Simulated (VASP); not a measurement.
**Molecular dynamics, with input and output: H$_{8}$SO$_{6}$ (part 1 of 5)**

The run: molecular dynamics of H$_{8}$SO$_{6}$ (disordered cell, 15 atoms in the cell). Method and program: Kohn-Sham DFT of a periodic cell, PBEsol, VASP PAW PBE potentials, recommended, no spin polarisation (VASP 6.6.1).

It belongs to a series of runs on one base structure; here: dynamics from the last frame of the run before.

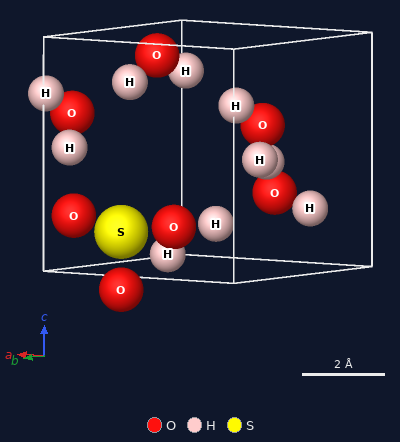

*The input geometry (spheres-only view of the cell of the calculation, seen at an oblique angle).*

**INCAR**
```
SYSTEM = H8SO6
ALGO = Normal ; EDIFF = 1E-5
ENCUT = 520 ; GGA = PS
IBRION = 0 ; ISIF = 2
ISMEAR = -1 ; ISYM = 0
LANGEVIN_GAMMA = 5 5 5 ; LASPH = .TRUE.
LCHARG = .TRUE. ; LREAL = Auto
LWAVE = .FALSE. ; MDALGO = 3
NBANDS = 38 ; NELM = 80
NELMIN = 4 ; NSW = 40
POTIM = 0.5 ; PREC = Accurate
RANDOM_SEED = 179746 0 0 ; SIGMA = 0.02
TEBEG = 350.0 ; TEEND = 350.0
```

**KPOINTS**
```
k-points
0
G
  1 1 1
  0 0 0
```

**POSCAR**
```
H8SO6
1.0
    5.7889600000      0.0000000000      0.0000000000
    0.0000000000      5.7889600000      0.0000000000
    0.0000000000      0.0000000000      5.7889600000
O H S
6 8 1
Direct
    0.9794382400     -0.1799810600      0.6638742000
    0.1497179500      0.4986647500      0.3441653700
    0.7710660500      0.4929942100      0.8966739800
    0.5347641000      0.6973203000      0.1915205800
    0.5377664500      0.0746521700     -0.0494824700
    0.8253385500      0.0213605200      0.2480150900
    1.0269863200     -0.0549151200      0.7536597900
    0.9287967400     -0.0902423700      0.5250879000
    0.1193636500      0.5990908500      0.4848818400
    0.0057952300      0.4393528300      0.2793267000
    0.8290676400      0.6102469600      0.7881774700
    0.7222574300      0.3516211000      0.8245145300
    0.3617911400      0.6310084000      0.2091591900
    0.6238922900      0.6191662300      0.0644473300
    0.5720686500      0.0272391800      0.1921286500
```

Command:
```bash
cat potpaw_PBE.64/O/POTCAR potpaw_PBE.64/H/POTCAR potpaw_PBE.64/S/POTCAR > POTCAR
mpirun -np 1 vasp_gam > vasp.out
```

**OSZICAR**
```
N       E                     dE             d eps       ncg     rms          rms(c)
DAV:   1     0.451891648591E+03    0.45189E+03   -0.26901E+04    76   0.119E+03
DAV:   2    -0.410521148127E+02   -0.49294E+03   -0.47598E+03   112   0.302E+02
DAV:   3    -0.844095520185E+02   -0.43357E+02   -0.43094E+02    96   0.966E+01
DAV:   4    -0.851103063966E+02   -0.70075E+00   -0.69951E+00   104   0.135E+01
DAV:   5    -0.851195050809E+02   -0.91987E-02   -0.91974E-02    90   0.153E+00    0.389E+01
DAV:   6    -0.772665707290E+02    0.78529E+01   -0.25344E+01    90   0.271E+01    0.197E+01
DAV:   7    -0.771985506592E+02    0.68020E-01   -0.17350E+00    88   0.705E+00    0.891E+00
DAV:   8    -0.771561007655E+02    0.42450E-01   -0.16208E-01    96   0.250E+00    0.112E+00
DAV:   9    -0.771598420809E+02   -0.37413E-02   -0.20718E-02    88   0.839E-01    0.347E-01
DAV:  10    -0.771634257733E+02   -0.35837E-02   -0.35265E-03    88   0.366E-01    0.173E-01
DAV:  11    -0.771649784852E+02   -0.15527E-02   -0.95209E-04    88   0.196E-01    0.629E-02
DAV:  12    -0.771654258451E+02   -0.44736E-03   -0.40028E-04    88   0.113E-01    0.303E-02
DAV:  13    -0.771654473882E+02   -0.21543E-04   -0.22585E-05    80   0.399E-02    0.161E-02
DAV:  14    -0.771654692030E+02   -0.21815E-04   -0.29167E-05    88   0.330E-02    0.891E-03
DAV:  15    -0.771654692091E+02   -0.61486E-08   -0.14884E-06    72   0.906E-03
      1 T=   344. E= -.76498023E+02 F= -.77165469E+02 E0= -.77165469E+02  EK= 0.66745E+00 SP= 0.00E+00 SK= 0.00E+00
       N       E                     dE             d eps       ncg     rms          rms(c)
DAV:   1    -0.771474381998E+02    0.18031E-01   -0.97580E-01    76   0.546E+00    0.311E-01
DAV:   2    -0.771493104385E+02   -0.18722E-02   -0.20897E-02    96   0.766E-01    0.158E-01
DAV:   3    -0.771492742063E+02    0.36232E-04   -0.46960E-04    96   0.148E-01    0.836E-02
DAV:   4    -0.771493271846E+02   -0.52978E-04   -0.20721E-04    88   0.952E-02    0.254E-02
DAV:   5    -0.771493373440E+02   -0.10159E-04   -0.53810E-05    96   0.538E-02    0.102E-02
DAV:   6    -0.771493402559E+02   -0.29119E-05   -0.96180E-06    72   0.177E-02
      2 T=   345. E= -.76480800E+02 F= -.77149340E+02 E0= -.77149340E+02  EK= 0.66854E+00 SP= 0.00E+00 SK= 0.00E+00
       N       E                     dE             d eps       ncg     rms          rms(c)
DAV:   1    -0.771605786428E+02   -0.11241E-01   -0.36667E-02    88   0.176E+00    0.122E-01
DAV:   2    -0.771613106877E+02   -0.73204E-03   -0.94609E-03    96   0.535E-01    0.735E-02
DAV:   3    -0.771612795265E+02    0.31161E-04   -0.22413E-04    96   0.944E-02    0.462E-02
DAV:   4    -0.771612685929E+02    0.10934E-04   -0.47531E-05    88   0.444E-02    0.240E-02
DAV:   5    -0.771612670140E+02    0.15789E-05   -0.10736E-05    72   0.262E-02
      3 T=   354. E= -.76474188E+02 F= -.77161267E+02 E0= -.77161267E+02  EK= 0.68708E+00 SP= 0.00E+00 SK= 0.00E+00
       N       E                     dE             d eps       ncg     rms          rms(c)
DAV:   1    -0.771968117345E+02   -0.35543E-01   -0.10179E-02    88   0.160E+00    0.578E-02
DAV:   2    -0.771972968795E+02   -0.48515E-03   -0.52882E-03    96   0.388E-01    0.380E-02
DAV:   3    -0.771972881897E+02    0.86898E-05   -0.49538E-05    96   0.475E-02    0.256E-02
DAV:   4    -0.771972839342E+02    0.42556E-05   -0.29906E-05    88   0.368E-02
      4 T=   372. E= -.76475853E+02 F= -.77197284E+02 E0= -.77197284E+02  EK= 0.72143E+00 SP= 0.00E+00 SK= 0.00E+00
       N       E                     dE             d eps       ncg     rms          rms(c)
DAV:   1    -0.772400657069E+02   -0.42778E-01   -0.88464E-03   104   0.164E+00    0.572E-02
DAV:   2    -0.772405975887E+02   -0.53188E-03   -0.56915E-03    88   0.408E-01    0.409E-02
DAV:   3    -0.772405886518E+02    0.89370E-05   -0.45331E-05    96   0.450E-02    0.278E-02
DAV:   4    -0.772405846150E+02    0.40367E-05   -0.31989E-05    88   0.389E-02
      5 T=   396. E= -.76471916E+02 F= -.77240585E+02 E0= -.77240585E+02  EK= 0.76867E+00 SP= 0.00E+00 SK= 0.00E+00
       N       E                     dE             d eps       ncg     rms          rms(c)
DAV:   1    -0.772754548267E+02   -0.34866E-01   -0.66516E-03    96   0.169E+00    0.560E-02
DAV:   2    -0.772759526391E+02   -0.49781E-03   -0.52583E-03    88   0.406E-01    0.432E-02
DAV:   3    -0.772759477427E+02    0.48964E-05   -0.35055E-05    96   0.382E-02    0.301E-02
DAV:   4    -0.772759449534E+02    0.27893E-05   -0.19432E-05    72   0.316E-02
      6 T=   412. E= -.76476713E+02 F= -.77275945E+02 E0= -.77275945E+02  EK= 0.79923E+00 SP= 0.00E+00 SK= 0.00E+00
       N       E                     dE             d eps       ncg     rms          rms(c)
DAV:   1    -0.772963010248E+02   -0.20353E-01   -0.80620E-03   104   0.175E+00    0.627E-02
DAV:   2    -0.772968789646E+02   -0.57794E-03   -0.61802E-03    88   0.417E-01    0.413E-02
DAV:   3    -0.772968679603E+02    0.11004E-04   -0.56497E-05   104   0.462E-02    0.305E-02
DAV:   4    -0.772968604058E+02    0.75545E-05   -0.18758E-05    56   0.323E-02
      7 T=   406. E= -.76509107E+02 F= -.77296860E+02 E0= -.77296860E+02  EK= 0.78775E+00 SP= 0.00E+00 SK= 0.00E+00
       N       E                     dE             d eps       ncg     rms          rms(c)
DAV:   1    -0.773033090027E+02   -0.64410E-02   -0.55165E-03   104   0.166E+00    0.448E-02
DAV:   2    -0.773036745713E+02   -0.36557E-03   -0.38671E-03    88   0.328E-01    0.284E-02
DAV:   3    -0.773036728312E+02    0.17401E-05   -0.29060E-05    88   0.315E-02    0.196E-02
DAV:   4    -0.773036711044E+02    0.17268E-05   -0.89765E-06    56   0.221E-02
      8 T=   402. E= -.76523965E+02 F= -.77303671E+02 E0= -.77303671E+02  EK= 0.77971E+00 SP= 0.00E+00 SK= 0.00E+00
       N       E                     dE             d eps       ncg     rms          rms(c)
DAV:   1    -0.772998389454E+02    0.38339E-02   -0.58416E-03   104   0.166E+00    0.568E-02
DAV:   2    -0.773002177719E+02   -0.37883E-03   -0.39720E-03    88   0.330E-01    0.363E-02
DAV:   3    -0.773002137422E+02    0.40297E-05   -0.34863E-05   104   0.340E-02    0.247E-02
DAV:   4    -0.773002101780E+02    0.35642E-05   -0.13731E-05    56   0.249E-02
      9 T=   412. E= -.76501809E+02 F= -.77300210E+02 E0= -.77300210E+02  EK= 0.79840E+00 SP= 0.00E+00 SK= 0.00E+00
       N       E                     dE             d eps       ncg     rms          rms(c)
DAV:   1    -0.772890178861E+02    0.11196E-01   -0.82618E-03    88   0.166E+00    0.588E-02
DAV:   2    -0.772895677754E+02   -0.54989E-03   -0.58230E-03    88   0.403E-01    0.417E-02
DAV:   3    -0.772895652537E+02    0.25216E-05   -0.55474E-05   104   0.419E-02    0.291E-02
DAV:   4    -0.772895609457E+02    0.43081E-05   -0.11749E-05    56   0.237E-02
     10 T=   414. E= -.76486784E+02 F= -.77289561E+02 E0= -.77289561E+02  EK= 0.80278E+00 SP= 0.00E+00 SK= 0.00E+00
       N       E                     dE             d eps       ncg     rms          rms(c)
DAV:   1    -0.772773566418E+02    0.12209E-01   -0.63400E-03    88   0.163E+00    0.549E-02
DAV:   2    -0.772778195377E+02   -0.46290E-03   -0.48049E-03   104   0.366E-01    0.325E-02
DAV:   3    -0.772778146006E+02    0.49371E-05   -0.35851E-05    96   0.362E-02    0.217E-02
DAV:   4    -0.772778106546E+02    0.39460E-05   -0.81834E-06    56   0.207E-02
     11 T=   410. E= -.76482713E+02 F= -.77277811E+02 E0= -.77277811E+02  EK= 0.79510E+00 SP= 0.00E+00 SK= 0.00E+00
       N       E                     dE             d eps       ncg     rms          rms(c)
DAV:   1    -0.772696034606E+02    0.82111E-02   -0.62329E-03    98   0.157E+00    0.392E-02
DAV:   2    -0.772700021934E+02   -0.39873E-03   -0.40738E-03    88   0.335E-01    0.461E-02
DAV:   3    -0.772699961426E+02    0.60509E-05   -0.21625E-05    88   0.291E-02    0.355E-02
DAV:   4    -0.772699869470E+02    0.91955E-05   -0.29936E-05    80   0.372E-02
     12 T=   408. E= -.76477991E+02 F= -.77269987E+02 E0= -.77269987E+02  EK= 0.79200E+00 SP= 0.00E+00 SK= 0.00E+00
       N       E                     dE             d eps       ncg     rms          rms(c)
DAV:   1    -0.772686990721E+02    0.12971E-02   -0.72170E-03    96   0.157E+00    0.437E-02
DAV:   2    -0.772691467956E+02   -0.44772E-03   -0.46260E-03    88   0.361E-01    0.400E-02
DAV:   3    -0.772691347158E+02    0.12080E-04   -0.30840E-05   104   0.374E-02    0.295E-02
DAV:   4    -0.772691262030E+02    0.85127E-05   -0.28172E-05    88   0.355E-02
     13 T=   400. E= -.76494089E+02 F= -.77269126E+02 E0= -.77269126E+02  EK= 0.77504E+00 SP= 0.00E+00 SK= 0.00E+00
       N       E                     dE             d eps       ncg     rms          rms(c)
DAV:   1    -0.772835709169E+02   -0.14436E-01   -0.77742E-03    88   0.154E+00    0.427E-02
DAV:   2    -0.772840630059E+02   -0.49209E-03   -0.51195E-03    88   0.377E-01    0.446E-02
DAV:   3    -0.772840500863E+02    0.12920E-04   -0.46512E-05   104   0.435E-02    0.336E-02
DAV:   4    -0.772840419614E+02    0.81249E-05   -0.19590E-05    80   0.298E-02
     14 T=   407. E= -.76494830E+02 F= -.77284042E+02 E0= -.77284042E+02  EK= 0.78921E+00 SP= 0.00E+00 SK= 0.00E+00
       N       E                     dE             d eps       ncg     rms          rms(c)
DAV:   1    -0.773030917470E+02   -0.19042E-01   -0.91640E-03    82   0.154E+00    0.644E-02
DAV:   2    -0.773035557879E+02   -0.46404E-03   -0.51447E-03    76   0.383E-01    0.384E-02
DAV:   3    -0.773035491351E+02    0.66527E-05   -0.49409E-05   104   0.441E-02    0.251E-02
DAV:   4    -0.773035452662E+02    0.38689E-05   -0.16114E-05    72   0.284E-02
     15 T=   428. E= -.76473049E+02 F= -.77303545E+02 E0= -.77303545E+02  EK= 0.83050E+00 SP= 0.00E+00 SK= 0.00E+00
       N       E                     dE             d eps       ncg     rms          rms(c)
DAV:   1    -0.773221538850E+02   -0.18605E-01   -0.60120E-03    76   0.152E+00    0.608E-02
DAV:   2    -0.773225087227E+02   -0.35484E-03   -0.40182E-03    88   0.352E-01    0.330E-02
DAV:   3    -0.773225013305E+02    0.73921E-05   -0.34006E-05   104   0.389E-02    0.223E-02
DAV:   4    -0.773224982155E+02    0.31150E-05   -0.26117E-05    88   0.326E-02
     16 T=   442. E= -.76465627E+02 F= -.77322498E+02 E0= -.77322498E+02  EK= 0.85687E+00 SP= 0.00E+00 SK= 0.00E+00
       N       E                     dE             d eps       ncg     rms          rms(c)
DAV:   1    -0.773307901607E+02   -0.82888E-02   -0.52460E-03    88   0.150E+00    0.440E-02
DAV:   2    -0.773311328857E+02   -0.34272E-03   -0.35651E-03    76   0.329E-01    0.319E-02
DAV:   3    -0.773311235306E+02    0.93551E-05   -0.23001E-05    96   0.330E-02    0.230E-02
DAV:   4    -0.773311179607E+02    0.55699E-05   -0.21703E-05    80   0.294E-02
     17 T=   447. E= -.76463475E+02 F= -.77331118E+02 E0= -.77331118E+02  EK= 0.86764E+00 SP= 0.00E+00 SK= 0.00E+00
       N       E                     dE             d eps       ncg     rms          rms(c)
DAV:   1    -0.773237510389E+02    0.73725E-02   -0.10431E-02    88   0.158E+00    0.549E-02
DAV:   2    -0.773242849606E+02   -0.53392E-03   -0.56764E-03    82   0.408E-01    0.563E-02
DAV:   3    -0.773242694036E+02    0.15557E-04   -0.46360E-05   104   0.459E-02    0.398E-02
DAV:   4    -0.773242589710E+02    0.10433E-04   -0.26909E-05    88   0.375E-02    0.177E-02
DAV:   5    -0.773242587210E+02    0.25006E-06   -0.11795E-05    56   0.243E-02
     18 T=   447. E= -.76456769E+02 F= -.77324259E+02 E0= -.77324259E+02  EK= 0.86749E+00 SP= 0.00E+00 SK= 0.00E+00
       N       E                     dE             d eps       ncg     rms          rms(c)
DAV:   1    -0.773024943131E+02    0.21765E-01   -0.78163E-03    76   0.155E+00    0.671E-02
DAV:   2    -0.773028939511E+02   -0.39964E-03   -0.45872E-03    96   0.375E-01    0.339E-02
DAV:   3    -0.773028864303E+02    0.75207E-05   -0.43799E-05    96   0.412E-02    0.226E-02
DAV:   4    -0.773028823599E+02    0.40705E-05   -0.17618E-05    72   0.284E-02
     19 T=   435. E= -.76459772E+02 F= -.77302882E+02 E0= -.77302882E+02  EK= 0.84311E+00 SP= 0.00E+00 SK= 0.00E+00
       N       E                     dE             d eps       ncg     rms          rms(c)
DAV:   1    -0.772802187997E+02    0.22668E-01   -0.77405E-03    76   0.153E+00    0.512E-02
DAV:   2    -0.772806355789E+02   -0.41678E-03   -0.45206E-03    90   0.376E-01    0.365E-02
DAV:   3    -0.772806290949E+02    0.64840E-05   -0.52004E-05    88   0.464E-02    0.240E-02
DAV:   4    -0.772806270651E+02    0.20298E-05   -0.97778E-06    64   0.222E-02
     20 T=   415. E= -.76475161E+02 F= -.77280627E+02 E0= -.77280627E+02  EK= 0.80547E+00 SP= 0.00E+00 SK= 0.00E+00
       N       E                     dE             d eps       ncg     rms          rms(c)
DAV:   1    -0.772663495083E+02    0.14280E-01   -0.54760E-03    76   0.153E+00    0.557E-02
DAV:   2    -0.772667126267E+02   -0.36312E-03   -0.38574E-03    96   0.345E-01    0.348E-02
DAV:   3    -0.772667088374E+02    0.37892E-05   -0.31385E-05    96   0.351E-02    0.236E-02
DAV:   4    -0.772667068235E+02    0.20139E-05   -0.60995E-06    64   0.166E-02
     21 T=   404. E= -.76483698E+02 F= -.77266707E+02 E0= -.77266707E+02  EK= 0.78301E+00 SP= 0.00E+00 SK= 0.00E+00
       N       E                     dE             d eps       ncg     rms          rms(c)
DAV:   1    -0.772559311325E+02    0.10778E-01   -0.46638E-03    76   0.159E+00    0.424E-02
DAV:   2    -0.772562945298E+02   -0.36340E-03   -0.38080E-03    88   0.350E-01    0.337E-02
DAV:   3    -0.772562872357E+02    0.72941E-05   -0.30794E-05    98   0.351E-02    0.243E-02
DAV:   4    -0.772562820081E+02    0.52276E-05   -0.15409E-05    80   0.269E-02
     22 T=   399. E= -.76482349E+02 F= -.77256282E+02 E0= -.77256282E+02  EK= 0.77393E+00 SP= 0.00E+00 SK= 0.00E+00
       N       E                     dE             d eps       ncg     rms          rms(c)
DAV:   1    -0.772491173620E+02    0.71699E-02   -0.94696E-03    88   0.165E+00    0.527E-02
DAV:   2    -0.772496178054E+02   -0.50044E-03   -0.53694E-03    84   0.411E-01    0.443E-02
DAV:   3    -0.772496118858E+02    0.59196E-05   -0.39623E-05    96   0.383E-02    0.320E-02
DAV:   4    -0.772496069297E+02    0.49561E-05   -0.28364E-05    80   0.351E-02
     23 T=   394. E= -.76485393E+02 F= -.77249607E+02 E0= -.77249607E+02  EK= 0.76421E+00 SP= 0.00E+00 SK= 0.00E+00
       N       E                     dE             d eps       ncg     rms          rms(c)
DAV:   1    -0.772401616672E+02    0.94502E-02   -0.53756E-03    88   0.159E+00    0.528E-02
DAV:   2    -0.772406489590E+02   -0.48729E-03   -0.51856E-03    88   0.385E-01    0.380E-02
DAV:   3    -0.772406368482E+02    0.12111E-04   -0.43447E-05   104   0.432E-02    0.264E-02
DAV:   4    -0.772406300206E+02    0.68277E-05   -0.36220E-05    96   0.410E-02
     24 T=   384. E= -.76496615E+02 F= -.77240630E+02 E0= -.77240630E+02  EK= 0.74401E+00 SP= 0.00E+00 SK= 0.00E+00
       N       E                     dE             d eps       ncg     rms          rms(c)
DAV:   1    -0.772242338375E+02    0.16403E-01   -0.32759E-03    88   0.153E+00    0.415E-02
DAV:   2    -0.772245371539E+02   -0.30332E-03   -0.32976E-03    88   0.316E-01    0.279E-02
DAV:   3    -0.772245320122E+02    0.51418E-05   -0.21392E-05    80   0.299E-02    0.197E-02
DAV:   4    -0.772245294775E+02    0.25347E-05   -0.20513E-05    88   0.290E-02
     25 T=   376. E= -.76496173E+02 F= -.77224529E+02 E0= -.77224529E+02  EK= 0.72836E+00 SP= 0.00E+00 SK= 0.00E+00
       N       E                     dE             d eps       ncg     rms          rms(c)
DAV:   1    -0.772017899270E+02    0.22742E-01   -0.65137E-03    88   0.158E+00    0.583E-02
DAV:   2    -0.772021883789E+02   -0.39845E-03   -0.44191E-03    88   0.364E-01    0.385E-02
DAV:   3    -0.772021760766E+02    0.12302E-04   -0.43396E-05   104   0.438E-02    0.255E-02
DAV:   4    -0.772021698422E+02    0.62344E-05   -0.37882E-05    88   0.405E-02
     26 T=   369. E= -.76486193E+02 F= -.77202170E+02 E0= -.77202170E+02  EK= 0.71598E+00 SP= 0.00E+00 SK= 0.00E+00
       N       E                     dE             d eps       ncg     rms          rms(c)
DAV:   1    -0.771783944567E+02    0.23782E-01   -0.65090E-03    76   0.155E+00    0.642E-02
DAV:   2    -0.771788217960E+02   -0.42734E-03   -0.47233E-03    96   0.381E-01    0.394E-02
DAV:   3    -0.771788123242E+02    0.94718E-05   -0.37504E-05    96   0.426E-02    0.276E-02
DAV:   4    -0.771788080371E+02    0.42871E-05   -0.40847E-05    96   0.454E-02
     27 T=   356. E= -.76487897E+02 F= -.77178808E+02 E0= -.77178808E+02  EK= 0.69091E+00 SP= 0.00E+00 SK= 0.00E+00
       N       E                     dE             d eps       ncg     rms          rms(c)
DAV:   1    -0.771566489725E+02    0.22163E-01   -0.62956E-03    88   0.147E+00    0.553E-02
DAV:   2    -0.771570751510E+02   -0.42618E-03   -0.46723E-03    96   0.376E-01    0.383E-02
DAV:   3    -0.771570602319E+02    0.14919E-04   -0.35680E-05    96   0.432E-02    0.275E-02
DAV:   4    -0.771570527552E+02    0.74767E-05   -0.58226E-05    88   0.526E-02
     28 T=   345. E= -.76487984E+02 F= -.77157053E+02 E0= -.77157053E+02  EK= 0.66907E+00 SP= 0.00E+00 SK= 0.00E+00
```

The PBEsol dynamics run behind this (15 atoms in its input) took 6.4 min of wall time on one MPI rank of Intel Xeon Platinum 8259CL (Skylake/Cascade Lake). The host was shared with other jobs.
